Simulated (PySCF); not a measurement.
The calculation's input:

```
{"job": {"kind": "nmr", "xc": "PBE0", "basis": "pcSseg-1"}, "charge": 0, "multiplicity": 1}
N      2.856095     0.960478     0.301639
C      2.171630    -0.043320    -0.015744
C      0.697701    -0.113123    -0.037109
N      0.144022    -1.264547    -0.402815
C     -1.175009    -1.319738    -0.419491
C     -1.964602    -0.230448    -0.073259
C     -1.285643     0.924499     0.292924
N      0.032323     0.985270     0.312203
H      2.288803     1.770635     0.558409
H      2.683268    -0.954697    -0.305930
H     -1.606127    -2.266042    -0.721513
H     -3.040823    -0.278082    -0.087372
H     -1.806026     1.829600     0.580332
```

Command:

```sh
OMP_NUM_THREADS=1 python probes_run.py task.json out
```

Geometry: GFN2-xTB.

All numbers below come from PBE0/pcSseg-1, SCF density, gas phase, non-relativistic in PySCF 2.14.0.

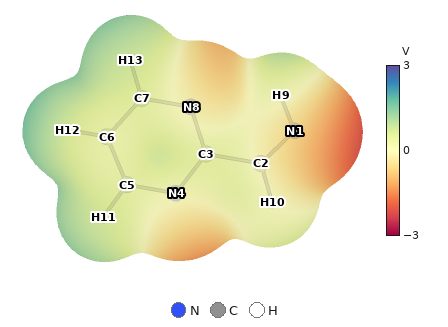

C5H5N3. The molecular electrostatic potential painted on the density surface at 0.002 e/bohr³, seen at a tilt; the colour scale runs from red (negative) to blue (positive).

### Which sites attract a positive test charge, and which a negative one?

A positive charge is drawn to the negative regions and a negative charge to the positive ones. The most negative region (about −2.1 V) lies over N1, the most positive (about +1.5 V) over H12. N1 is a likely acceptor of a hydrogen bond.

Cost: the PBE0/pcSseg-1 NMR shielding run behind this (13 atoms in its input) took 42 s of wall time on one thread of Arm Neoverse N1, with a peak memory of 0.72 GiB. The host was shared, so the time is rough.
